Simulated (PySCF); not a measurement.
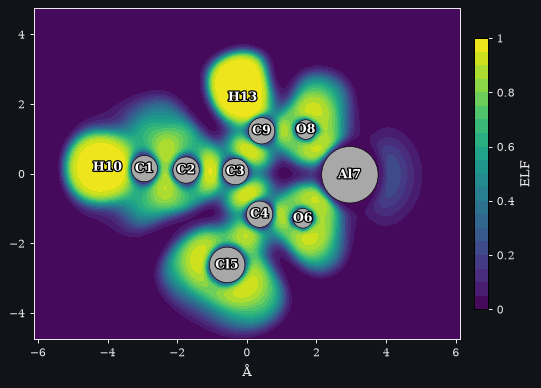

C5H4AlClO2 (SMILES C#CC1=C(Cl)[O][AlH2-][O+]=C1). ELF on the plane of atoms C3, C4 and Cl5. Grey discs cover the atomic cores.

Geometry: GFN2-xTB.

Level of theory: PySCF 2.14.0, wB97X-D/def2-SVPD, SCF density, gas phase.

```xyz
13

C     3.0002   -1.3088   -0.4541
C     1.9057   -0.8420   -0.3014
C     0.6134   -0.2912   -0.1262
C     0.2922    0.4817    1.0045
Cl    1.5308    0.7369    2.1826
O    -0.8220    0.9996    1.2251
Al   -2.3898    0.9917    0.2626
O    -1.5645   -0.0315   -0.9844
C    -0.3869   -0.4951   -1.0741
H     3.9578   -1.7164   -0.5862
H    -3.4012    0.1535    1.0606
H    -2.5964    2.4195   -0.2695
H    -0.1435   -1.0976   -1.9571
```

**Describe what can be read from this map.**

The plane passes through C, Cl, O, Al and H nuclei. C–C (1.20 Å): the ELF peaks at about 0.85 between the atoms: a short, multiple covalent bond. C–O (1.25 Å): the ELF peaks at about 0.90 between the atoms (a polar covalent bond). C–Cl (1.73 Å): the ELF peaks at about 0.90 between the atoms (localised, covalent bonding). Al–O (1.81 Å): the ELF peaks at about 0.90 in the valence shell of O, 0.6 Å from its nucleus, and is about 0.45 at the midpoint. C–H (1.05 Å): the ELF climbs to about 1 towards the hydrogen, as it does in any bond to H (a covalent bond by its length). The ELF also peaks beside Cl5, O6 and O8, away from the bonds: lone-pair regions.

Cost: the TDDFT wB97X-D/def2-SVPD run behind this (13 atoms in its input) took 2 min of wall time on one thread of Arm Neoverse N1, with a peak memory of 0.98 GiB. The host was shared with other jobs, which can slow a run.
